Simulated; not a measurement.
# CH₄GeO···H₂O: what the fields show

Input

```
crystal:
  periodic: [false, false, false]
  atoms:
    - {symbol: Ge, position_ang: [-0.413069, -0.623137, 0.418272]}
    - {symbol: O, position_ang: [0.916098, 1.574904, 1.388597]}
    - {symbol: O, position_ang: [-1.092968, -1.809466, -0.822602]}
    - {symbol: C, position_ang: [-0.394172, -0.751974, -1.472905]}
    - {symbol: H, position_ang: [1.833527, 1.574466, 1.102647]}
    - {symbol: H, position_ang: [0.659142, -1.303493, 1.260611]}
    - {symbol: H, position_ang: [-1.550770, 0.085019, 1.143740]}
    - {symbol: H, position_ang: [0.538632, 2.386465, 1.038878]}
    - {symbol: H, position_ang: [0.521219, -1.049706, -1.988043]}
    - {symbol: H, position_ang: [-1.017641, -0.082878, -2.069196]}
basis:
  gaussian: {orbitals: def2-TZVPP}
hamiltonian: {xc: pbe0, dispersion: d4}
output: {orbitals: {seedname: orbitals}}
```

Run with:

```sh
dft run in.yaml --threads 4 --pin off --events-out ev --progress --plain --max-ram 9574MiB
```

The product side of a reaction path; geometry: PBE0-D4/def2-TZVP.

These are results of RKS PBE0-D4/def2-TZVPP, not measurements.

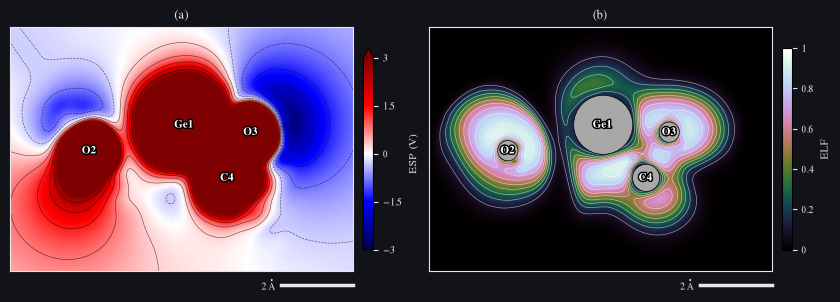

Figure 1. (a) molecular electrostatic potential; (b) ELF on the plane of atoms Ge1, O3 and C4. Grey discs cover the atomic cores in the ELF map.

Question: What does the map show?

Answer: Atoms in the plane: Ge, O and C.
Ge1···O2 (2.75 Å): the ELF dips to about 0.10 between them.
C–O (1.42 Å): the ELF peaks at about 0.85 between the atoms, as expected for a shared but strongly polarised pair.
Ge–O (1.85 Å): the ELF peaks at about 0.75 in the valence shell of O, 0.6 Å from its nucleus, and is about 0.30 at the midpoint.
C–Ge (1.90 Å): the ELF peaks at about 0.75 in the valence shell of C, 0.6 Å from its nucleus, and is about 0.40 at the midpoint.
The ELF also peaks beside O2 and O3, away from the bonds: lone-pair regions.
Outside the dense part of the complex the potential is most negative (−2.5 V) near O3.

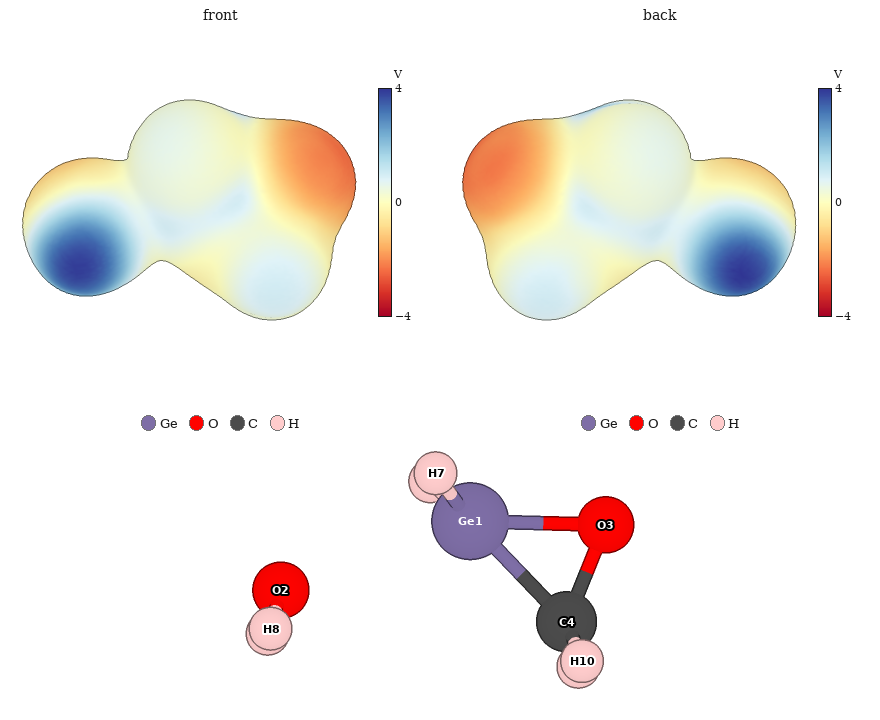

Figure 2. The electrostatic potential painted on the density surface at 0.004 e/bohr³, seen from the front and from behind; the colour scale runs from red (negative) to blue (positive). The bare structure is drawn below in the same view.

Question: Where is the surface potential most negative and most positive?

Answer: The most negative region (about −2.3 V, or −53 kcal/mol for a unit charge) lies over O3, the most positive (about +3.9 V, or +90 kcal/mol for a unit charge) over H5 and H8. O3 is a likely acceptor of a hydrogen bond.

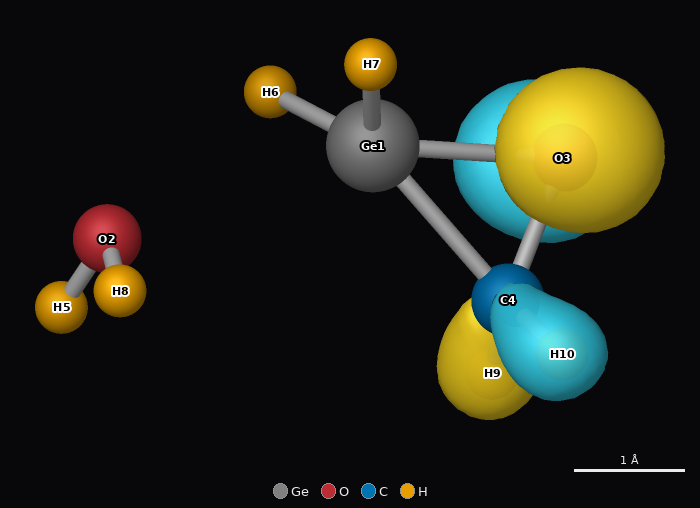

Figure 3. The HOMO−1 at ±0.2 Å⁻³ᐟ² (yellow and cyan are the two phases), seen at a tilt.

Question: Where does this orbital lie, and at what energy?

Answer: By Hirshfeld shares it lies mainly on O3 (about 70 %) and C4 (about 10 %); largely a lone pair of O3. Its energy is −7.19 eV.

A run of the PBE0-D4/def2-TZVPP calculation behind this (10 atoms in its input) took 2.8 s of wall time on 4 threads of Arm Neoverse V1. The host was shared, and the program was a development build.
